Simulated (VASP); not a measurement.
# H on W(110): binding against coverage, part 6 of 10

Aim: adsorption energy and work function of H on W(110) from low coverage to a full layer.

VASP 6.6.1, plane waves and PAW; the level of theory is named at each step.

So far. Step 10 (The vacuum level, cell 2 x 2, k-mesh 5×5×1): The vacuum level lies 4.83 eV above the Fermi level at the upper face; the two faces differ by 0.12 eV, the step that the slab's dipole of -0.018 e·Å makes. Step 11 (Relaxing the adsorbate, coverage 1/4, k-mesh 5×5×1): The run ended after 12 ionic steps, 0.201 eV below its first step, once the forces on the free atoms met EDIFFG = -0.03.

**12. The vacuum level with the adsorbate, coverage 1/4, k-mesh 5×5×1**

Level of this step: PBE; plane waves and PAW (W, H) (VASP).

INCAR reads:

```
SYSTEM = HW16
PREC = Normal
ENCUT = 320
EDIFF = 1E-06
NELM = 120
ISMEAR = 1
SIGMA = 0.15
LREAL = Auto
ALGO = Fast
GGA = PE
NBANDS = 65
LASPH = .TRUE.
LORBIT = 11
LWAVE = .FALSE.
LCHARG = .FALSE.
KPAR = 2
NCORE = 4
IDIPOL = 3
LDIPOL = .TRUE.
DIPOL = 0.5 0.5 0.511
LVHAR = .TRUE.
LVACPOTAV = .TRUE.
```

POSCAR reads:

```
HW16
1.0
    6.3441232764      0.0000000000      0.0000000000
    3.1720616382      4.4859725894      0.0000000000
    0.0000000000      0.0000000000     21.7289588841
W H
16 1
Selective dynamics
Direct
    0.7500000000      0.5000000000      0.3451615000  F F F
    0.2500000000      0.5000000000      0.3451615000  F F F
    0.7500000000      0.0000000000      0.3451615000  F F F
    0.2500000000      0.0000000000      0.3451615000  F F F
    0.0000000000      0.0000000000      0.4483871700  F F F
    0.5000000000      0.0000000000      0.4483871700  F F F
    0.0000000000      0.5000000000      0.4483871700  F F F
    0.5000000000      0.5000000000      0.4483871700  F F F
    0.7508586867      0.4987338059      0.5522827945  T T T
    0.2504075074      0.4987338059      0.5522827945  T T T
    0.7513171827      0.9973656345      0.5517754080  T T T
    0.2507746988      0.9984506025      0.5519199615  T T T
    0.0003880168      0.9934831153      0.6524170750  T T T
    0.5061288680      0.9934831153      0.6524170750  T T T
    0.9992172501      0.5015654998      0.6521163371  T T T
    0.5022475580      0.4955048839      0.6510304737  T T T
    0.1785314270      0.1429371460      0.7013271725  T T T
```

KPOINTS reads:

```
Automatic mesh
0
Gamma
5 5 1
0 0 0
```

PAW data sets: W and H (PBE family, release 64).

Launch:

```bash
mpirun -np 8 vasp_std
```

The log of the run:

```text
[... set-up lines as in an earlier step ...]
 entering main loop
       N       E                     dE             d eps       ncg     rms          rms(c)
DAV:   1     0.364038363960E+03    0.36404E+03   -0.28314E+04  1170   0.817E+02
DAV:   2    -0.156578252284E+03   -0.52062E+03   -0.48607E+03  1635   0.218E+02
DAV:   3    -0.208882851188E+03   -0.52305E+02   -0.50021E+02  1419   0.677E+01
DAV:   4    -0.212987621637E+03   -0.41048E+01   -0.40266E+01  1980   0.157E+01
[...]
RMM:  29    -0.200558423856E+03   -0.22287E-05   -0.27609E-07   714   0.139E-03    0.755E-04
RMM:  30    -0.200558425532E+03   -0.16761E-05   -0.45056E-07   800   0.170E-03    0.936E-04
RMM:  31    -0.200558426203E+03   -0.67083E-06   -0.15593E-07   710   0.135E-03
 [... a notice as in an earlier step ...]

   1 F= -.20055843E+03 E0= -.20055270E+03  d E =-.171869E-01
```

Run time: 20 s. Hardware: 8 MPI ranks of Intel Xeon 6975P-C (Granite Rapids), shared host; peak memory 1.4 GiB; 2.6 min of CPU time.

OUTCAR, selected parts (step 12):

```text
  Total      -23.7171490    -14.5715462     -6.9799031      0.0000000      0.2398080      0.0000000
  in kB      -61.4477404    -37.7527918    -18.0839306      0.0000000      0.6213081      0.0000000
  external PRESSURE =     -39.0948209 kB  Pullay stress =       0.0000000 kB

 POSITION                                       TOTAL-FORCE (eV/Angst)
 -----------------------------------------------------------------------------------
      6.34412      2.24299      7.50000        -0.014135      0.004540      0.652024
      3.17206      2.24299      7.50000         0.014135      0.004540      0.652024
      4.75809      0.00000      7.50000         0.000000     -0.026958      0.695150
      1.58603      0.00000      7.50000         0.000000      0.014777      0.610708
      0.00000      0.00000      9.74299         0.006207     -0.000107     -0.636322
      3.17206      0.00000      9.74299        -0.006207     -0.000107     -0.636322
      1.58603      2.24299      9.74299         0.000000     -0.004467     -0.684078
      4.75809      2.24299      9.74299         0.000000     -0.032033     -0.681436
      6.34555      2.23731     12.00053         0.003285     -0.005287     -0.003864
      3.17063      2.23731     12.00053        -0.003285     -0.005287     -0.003864
      7.93015      4.47415     11.98951         0.000000     -0.000059      0.007519
      4.75809      4.47902     11.99265         0.000000      0.006597      0.005734
      3.15385      4.45674     14.17634        -0.003800      0.018759      0.012181
      6.36233      4.45674     14.17634         0.003800      0.018759      0.012181
[...]
-----------------------------------------------------------------------------------
    total drift:                                0.000005     -0.016814     -0.001518

  FREE ENERGIE OF THE ION-ELECTRON SYSTEM (eV)
  ---------------------------------------------------
  free  energy   TOTEN  =      -200.5584262032 eV

  energy  without entropy=     -200.5412393440  energy(sigma->0) =     -200.55269725

[... 2 parts as in an earlier step ...]

[... 1 further part left out ...]
[key lines of the parts left out:]
E-fermi :   0.4567
```

The planar average of the electrostatic potential oscillates, so the rows of the table below give means over windows of 2 Å about each position, cut where the curve ends. Its maxima inside the range that stand out by 2 % of the span (Å: eV): 8.6: -2.52, 10.9: -2.71, 13.1: -3.31. Its minima: 7.5: -11.9, 9.7: -12.5, 12.0: -12.6, 14.1: -12.0.

Zero at the Fermi level. Table of planar average of the electrostatic potential by height; means over each step:

| height (Å) | planar average of the electrostatic potential (eV) |
| --- | --- |
| 0 | 4.92 |
| 2 | 4.97 |
| 4 | 4.93 |
| 6 | 1.24 |
| 8 | -7.52 |
| 10 | -8.27 |
| 12 | -8.51 |
| 14 | -8.15 |
| 16 | 2.64 |
| 18 | 4.75 |
| 20 | 4.76 |

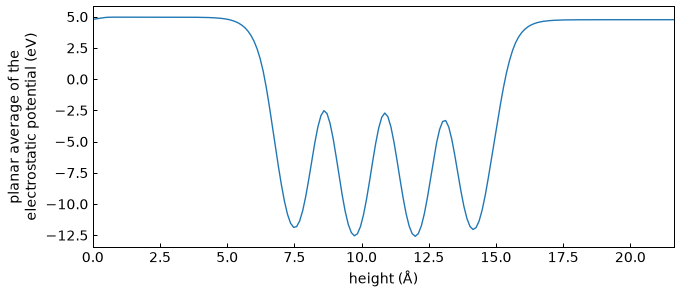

Planar average of the electrostatic potential against height.

At the end the adsorbate's closest contact with the slab is H-W at 1.93 Å, 1.61 Å to the side of the slab's atom, and its lowest atom lies 1.06 Å above the highest atom of the slab.

The vacuum level lies 4.76 eV above the Fermi level at the upper face; the two faces differ by 0.20 eV, the step that the slab's dipole of -0.032 e·Å makes.

VASP counts the dipole in electrons times Å, so a positive number points the physical dipole along −c.

The program found no field-free point at its default tolerance, but its printed level agrees with the flat part of the planar average.

**13. Relaxing the adsorbate, coverage 2/4, k-mesh 5×5×1**

System of this step: HW8 (W(110)). The cell holds 18 atoms: 16 W and 2 H. Its edges and angles: a = 6.344 Å, b = 5.494 Å, c = 21.729 Å, α = 90.0°, β = 90.0°, γ = 54.7°. It derives from W. 2 H over hollow sites of a 2 x 2 cell of W(110). Vacuum lies along c.

INCAR reads:

```
SYSTEM = HW8
PREC = Normal
ENCUT = 320
EDIFF = 1E-05
NELM = 120
ISMEAR = 1
SIGMA = 0.15
LREAL = Auto
ALGO = Fast
GGA = PE
NBANDS = 67
LASPH = .TRUE.
LORBIT = 11
LWAVE = .FALSE.
LCHARG = .FALSE.
KPAR = 2
NCORE = 4
IBRION = 2
NSW = 45
ISIF = 2
EDIFFG = -0.03
POTIM = 0.4
MAXMIX = 40
IDIPOL = 3
LDIPOL = .TRUE.
DIPOL = 0.5 0.5 0.52
```

POSCAR reads:

```
HW8
1.0
    6.3441232764      0.0000000000      0.0000000000
    3.1720616382      4.4859725894      0.0000000000
    0.0000000000      0.0000000000     21.7289588841
W H
16 2
Selective dynamics
Direct
    0.7500000000      0.5000000000      0.3451615000  F F F
    0.2500000000      0.5000000000      0.3451615000  F F F
    0.7500000000      0.0000000000      0.3451615000  F F F
    0.2500000000      0.0000000000      0.3451615000  F F F
    0.0000000000      0.0000000000      0.4483871700  F F F
    0.5000000000      0.0000000000      0.4483871700  F F F
    0.0000000000      0.5000000000      0.4483871700  F F F
    0.5000000000      0.5000000000      0.4483871700  F F F
    0.7500000000      0.5000000000      0.5519757600  T T T
    0.2500000000      0.5000000000      0.5519757600  T T T
    0.7500000000      0.0000000000      0.5519757600  T T T
    0.2500000000      0.0000000000      0.5519757600  T T T
    0.0000000000      0.0000000000      0.6509258000  T T T
    0.5000000000      0.0000000000      0.6509258000  T T T
    0.0000000000      0.5000000000      0.6509258000  T T T
    0.5000000000      0.5000000000      0.6509258000  T T T
    0.1875000000      0.1250000000      0.6877430300  T T T
    0.6875000000      0.1250000000      0.6877430300  T T T
```

KPOINTS is that of step 12.

Launch:

```bash
mpirun -np 8 vasp_std
```

The log of the run:

```text
[banner, memory and clock lines left out]
running    8 mpi-ranks, on    1 nodes
[...]
LDA part: xc-table for (Slater+PW92), standard interpolation
 POSCAR, INCAR and KPOINTS ok, starting setup
[...]
entering main loop
       N       E                     dE             d eps       ncg     rms          rms(c)
DAV:   1     0.359257864821E+03    0.35926E+03   -0.28926E+04  1214   0.806E+02
DAV:   2    -0.161979262540E+03   -0.52124E+03   -0.49232E+03  1673   0.217E+02
DAV:   3    -0.213010520905E+03   -0.51031E+02   -0.48951E+02  1436   0.662E+01
DAV:   4    -0.216992971076E+03   -0.39825E+01   -0.39051E+01  2020   0.154E+01
[...]
RMM:  25    -0.204249095314E+03   -0.53292E-04   -0.48482E-06   695   0.470E-03    0.317E-03
RMM:  26    -0.204249116897E+03   -0.21583E-04   -0.20518E-06   620   0.377E-03    0.183E-03
RMM:  27    -0.204249125648E+03   -0.87512E-05   -0.84283E-07   499   0.306E-03
   1 F= -.20424913E+03 E0= -.20424647E+03  d E =-.204249E+03
[... from here on, the cycles between the ionic steps are left out ...]
   2 F= -.20441529E+03 E0= -.20441161E+03  d E =-.166169E+00
   3 F= -.20448318E+03 E0= -.20447836E+03  d E =-.234052E+00
   4 F= -.20456188E+03 E0= -.20455675E+03  d E =-.787069E-01
   5 F= -.20459748E+03 E0= -.20459187E+03  d E =-.114307E+00
   6 F= -.20464309E+03 E0= -.20463770E+03  d E =-.456093E-01
   7 F= -.20464679E+03 E0= -.20464158E+03  d E =-.493074E-01
   8 F= -.20466272E+03 E0= -.20465768E+03  d E =-.159247E-01
   9 F= -.20467216E+03 E0= -.20466747E+03  d E =-.253716E-01
  10 F= -.20467714E+03 E0= -.20467228E+03  d E =-.497698E-02
  11 F= -.20467736E+03 E0= -.20467253E+03  d E =-.519605E-02
  12 F= -.20467736E+03 E0= -.20467253E+03  d E =-.519865E-02
  13 F= -.20467798E+03 E0= -.20467317E+03  d E =-.615609E-03
  14 F= -.20467799E+03 E0= -.20467318E+03  d E =-.629649E-03
  15 F= -.20467838E+03 E0= -.20467367E+03  d E =-.391287E-03
 trial-energy change:   -0.000391  1 .order   -0.000412   -0.000594   -0.000230
 step:   3.4261(harm=  3.4261)  dis= 0.00583  next Energy=  -204.678477 (dE=-0.485E-03)
 reached required accuracy - stopping structural energy minimisation
```

Run time: 82 s. Hardware: 8 MPI ranks; peak memory 1.5 GiB; 11 min of CPU time.

From OUTCAR (step 13):

```text
  Total      -24.2622881    -13.7153499     -7.3173813      0.0000000      0.2547615      0.0000000
  in kB      -62.8601177    -35.5345098    -18.9582881      0.0000000      0.6600505      0.0000000
  external PRESSURE =     -39.1176385 kB  Pullay stress =       0.0000000 kB

 POSITION                                       TOTAL-FORCE (eV/Angst)
 -----------------------------------------------------------------------------------
      6.34412      2.24299      7.50000         0.000000     -0.012196      0.653779
      3.17206      2.24299      7.50000         0.000000     -0.012196      0.653779
      4.75809      0.00000      7.50000        -0.000000      0.020172      0.661305
      1.58603      0.00000      7.50000        -0.000000      0.020172      0.661305
      0.00000      0.00000      9.74299        -0.000000      0.003591     -0.647192
      3.17206      0.00000      9.74299        -0.000000      0.003591     -0.647192
      1.58603      2.24299      9.74299         0.000000     -0.052083     -0.669251
      4.75809      2.24299      9.74299         0.000000     -0.052083     -0.669251
      6.34412      2.23505     12.00353         0.000000      0.010613      0.001002
      3.17206      2.23505     12.00353         0.000000      0.010613      0.001002
      7.93015      4.46820     11.99456        -0.000000      0.007994      0.006399
      4.75809      4.46820     11.99456        -0.000000      0.007994      0.006399
      3.17206      4.42737     14.20130        -0.000000      0.016048      0.001428
      6.34412      4.42737     14.20130        -0.000000      0.016048      0.001428
[...]
-----------------------------------------------------------------------------------
    total drift:                                0.000017     -0.015761      0.001124

  FREE ENERGIE OF THE ION-ELECTRON SYSTEM (eV)
  ---------------------------------------------------
  free  energy   TOTEN  =      -204.6783827429 eV

  energy  without entropy=     -204.6642515229  energy(sigma->0) =     -204.67367234

[... 2 parts as in an earlier step ...]

[... 2 further parts left out ...]
[key lines of the parts left out:]
E-fermi :   0.5260
```

Relaxation path:

| step | energy less that of the first step (eV) | largest force (eV/Å) |
| --- | --- | --- |
| 1 | 0.0000 | 1.2241 |
| 2 | -0.1662 | 0.9409 |
| 3 | -0.2341 | 0.6466 |
| 4 | -0.3128 | 0.4387 |
| 5 | -0.3484 | 0.4888 |
| 6 | -0.3940 | 0.2461 |
| 7 | -0.3977 | 0.2416 |
| 8 | -0.4136 | 0.1795 |
| 9 | -0.4230 | 0.1870 |
| 10 | -0.4280 | 0.0947 |
| 11 | -0.4282 | 0.0575 |
| 12 | -0.4282 | 0.0631 |
| 13 | -0.4289 | 0.0420 |
| 14 | -0.4289 | 0.0398 |
| 15 | -0.4293 | 0.0161 |

The atoms that moved most (Å):

| atom | dx | dy | dz | length |
| --- | --- | --- | --- | --- |
| H18 | 0.000 | 0.098 | 0.331 | 0.345 |
| H17 | 0.000 | 0.098 | 0.331 | 0.345 |
| W13 | 0.000 | -0.059 | 0.057 | 0.082 |
| W14 | 0.000 | -0.059 | 0.057 | 0.082 |
| W15 | 0.000 | -0.007 | 0.023 | 0.024 |
| W16 | 0.000 | -0.007 | 0.023 | 0.024 |
| W12 | 0.000 | -0.018 | 0.001 | 0.018 |
| W11 | 0.000 | -0.018 | 0.001 | 0.018 |

The relaxed structure:

```xyz
18
Lattice="6.3441 0.0000 0.0000 3.1721 4.4860 0.0000 0.0000 0.0000 21.7290" Properties=species:S:1:pos:R:3
W     6.3441    2.2430    7.5000
W     3.1721    2.2430    7.5000
W     4.7581    0.0000    7.5000
W     1.5860    0.0000    7.5000
W     0.0000    0.0000    9.7430
W     3.1721    0.0000    9.7430
W     1.5860    2.2430    9.7430
W     4.7581    2.2430    9.7430
W     6.3441    2.2351   12.0035
W     3.1721    2.2351   12.0035
W     4.7581   -0.0178   11.9946
W     1.5860   -0.0178   11.9946
W     0.0000   -0.0586   14.2013
W     3.1721   -0.0586   14.2013
W     1.5860    2.2362   14.1674
W     4.7581    2.2362   14.1674
H     1.5860    0.6587   15.2749
H     4.7581    0.6587   15.2749
```

The run ended after 15 ionic steps, 0.429 eV below its first step, once the forces on the free atoms met EDIFFG = -0.03.

**14. The vacuum level with the adsorbate, coverage 2/4, k-mesh 5×5×1**

INCAR reads:

```
SYSTEM = HW8
PREC = Normal
ENCUT = 320
EDIFF = 1E-06
NELM = 120
ISMEAR = 1
SIGMA = 0.15
LREAL = Auto
ALGO = Fast
GGA = PE
NBANDS = 67
LASPH = .TRUE.
LORBIT = 11
LWAVE = .FALSE.
LCHARG = .FALSE.
KPAR = 2
NCORE = 4
IDIPOL = 3
LDIPOL = .TRUE.
DIPOL = 0.5 0.5 0.522
LVHAR = .TRUE.
LVACPOTAV = .TRUE.
```

POSCAR reads:

```
HW8
1.0
    6.3441232764      0.0000000000      0.0000000000
    3.1720616382      4.4859725894      0.0000000000
    0.0000000000      0.0000000000     21.7289588841
W H
16 2
Selective dynamics
Direct
    0.7500000000      0.5000000000      0.3451615000  F F F
    0.2500000000      0.5000000000      0.3451615000  F F F
    0.7500000000      0.0000000000      0.3451615000  F F F
    0.2500000000      0.0000000000      0.3451615000  F F F
    0.0000000000      0.0000000000      0.4483871700  F F F
    0.5000000000      0.0000000000      0.4483871700  F F F
    0.0000000000      0.5000000000      0.4483871700  F F F
    0.5000000000      0.5000000000      0.4483871700  F F F
    0.7508845356      0.4982309287      0.5524209192  T T T
    0.2508845356      0.4982309287      0.5524209192  T T T
    0.7519813737      0.9960372525      0.5520081306  T T T
    0.2519813737      0.9960372525      0.5520081306  T T T
    0.0065314564      0.9869370872      0.6535657388  T T T
    0.5065314564      0.9869370872      0.6535657388  T T T
    0.0007533845      0.4984932310      0.6520043245  T T T
    0.5007533845      0.4984932310      0.6520043245  T T T
    0.1765789982      0.1468420035      0.7029755110  T T T
    0.6765789982      0.1468420035      0.7029755110  T T T
```

KPOINTS is that of step 13.

Launch:

```bash
mpirun -np 8 vasp_std
```

The log of the run:

```text
[... set-up lines as in an earlier step ...]
 entering main loop
       N       E                     dE             d eps       ncg     rms          rms(c)
DAV:   1     0.353305084837E+03    0.35331E+03   -0.28863E+04  1214   0.806E+02
DAV:   2    -0.163758265379E+03   -0.51706E+03   -0.48902E+03  1681   0.216E+02
DAV:   3    -0.213578722362E+03   -0.49820E+02   -0.47812E+02  1452   0.649E+01
DAV:   4    -0.217260559440E+03   -0.36818E+01   -0.36032E+01  2012   0.148E+01
[...]
RMM:  28    -0.204678419793E+03   -0.96283E-05   -0.10055E-06   935   0.257E-03    0.114E-03
RMM:  29    -0.204678421755E+03   -0.19616E-05   -0.39225E-07   744   0.151E-03    0.790E-04
RMM:  30    -0.204678422714E+03   -0.95954E-06   -0.23260E-07   667   0.120E-03
 [... a notice as in an earlier step ...]

   1 F= -.20467842E+03 E0= -.20467370E+03  d E =-.141605E-01
```

It took 21 s on 8 MPI ranks; peak memory 1.4 GiB; 2.7 min of CPU time.

Parts of OUTCAR (step 14):

```text
  Total      -24.2570207    -13.7140905     -7.2977282      0.0000000      0.2517576      0.0000000
  in kB      -62.8464709    -35.5312466    -18.9073698      0.0000000      0.6522680      0.0000000
  external PRESSURE =     -39.0950291 kB  Pullay stress =       0.0000000 kB

 POSITION                                       TOTAL-FORCE (eV/Angst)
 -----------------------------------------------------------------------------------
      6.34412      2.24299      7.50000         0.000000     -0.012187      0.654411
      3.17206      2.24299      7.50000         0.000000     -0.012187      0.654411
      4.75809      0.00000      7.50000        -0.000000      0.020068      0.661799
      1.58603      0.00000      7.50000        -0.000000      0.020068      0.661799
      0.00000      0.00000      9.74299         0.000000      0.002944     -0.648242
      3.17206      0.00000      9.74299         0.000000      0.002944     -0.648242
      1.58603      2.24299      9.74299        -0.000000     -0.052870     -0.670255
      4.75809      2.24299      9.74299        -0.000000     -0.052870     -0.670255
      6.34412      2.23505     12.00353         0.000000      0.012722      0.002039
      3.17206      2.23505     12.00353         0.000000      0.012722      0.002039
      7.93015      4.46820     11.99456         0.000000      0.007021      0.004973
      4.75809      4.46820     11.99456         0.000000      0.007021      0.004973
      3.17206      4.42737     14.20130        -0.000000      0.018763      0.002598
      6.34412      4.42737     14.20130        -0.000000      0.018763      0.002598
[...]
-----------------------------------------------------------------------------------
    total drift:                                0.000016     -0.013466      0.000385

  FREE ENERGIE OF THE ION-ELECTRON SYSTEM (eV)
  ---------------------------------------------------
  free  energy   TOTEN  =      -204.6784227143 eV

  energy  without entropy=     -204.6642621812  energy(sigma->0) =     -204.67370254

[... 2 parts as in an earlier step ...]

[... 1 further part left out ...]
[key lines of the parts left out:]
E-fermi :   0.5244
```

The planar average of the electrostatic potential oscillates, so the rows of the table below give means over windows of 2 Å about each position, cut where the curve ends. Its maxima inside the range that stand out by 2 % of the span (Å: eV): 8.6: -2.51, 10.9: -2.64, 13.1: -3.13. Its minima: 7.5: -11.9, 9.7: -12.5, 12.0: -12.5, 14.1: -12.1.

Zero at the Fermi level. The planar average of the electrostatic potential by height; means over each step:

| height (Å) | planar average of the electrostatic potential (eV) |
| --- | --- |
| 0 | 4.82 |
| 2 | 4.97 |
| 4 | 4.94 |
| 6 | 1.24 |
| 8 | -7.51 |
| 10 | -8.24 |
| 12 | -8.46 |
| 14 | -8.21 |
| 16 | 2.24 |
| 18 | 4.61 |
| 20 | 4.62 |

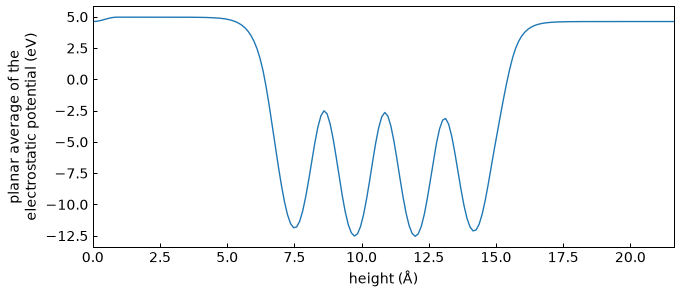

Planar average of the electrostatic potential, plotted against height.

At the end the adsorbate's closest contact with the slab is H-W at 1.93 Å, 1.58 Å to the side of the slab's atom, and its lowest atom lies 1.07 Å above the highest atom of the slab.

The vacuum level lies 4.62 eV above the Fermi level at the upper face; the two faces differ by 0.35 eV, the step that the slab's dipole of -0.055 e·Å makes.

VASP counts the dipole in electrons times Å, so a positive number points the physical dipole along −c.

The program found no field-free point at its default tolerance, but its printed level agrees with the flat part of the planar average.

(Part 6 of 10 ends here.)

[Lines on the potential files, build, host, timing and source positions are cut from VASP's logs without a mark.]

[Logs are printed without paths, hosts, clocks, repeated set-up lines and the standing remarks that a program may print on its own settings, such as how far it seeks lower states.]

[Hosts, paths, dates, database ids (printed as entryN), source tags and the programs' standing remarks are cut or masked in the printed files.]

[Runs that stopped without an error message from VASP are left out.]

[In band tables of VASP the shares of atoms and orbitals are scaled to a sum of 1 inside the atoms' spheres.]
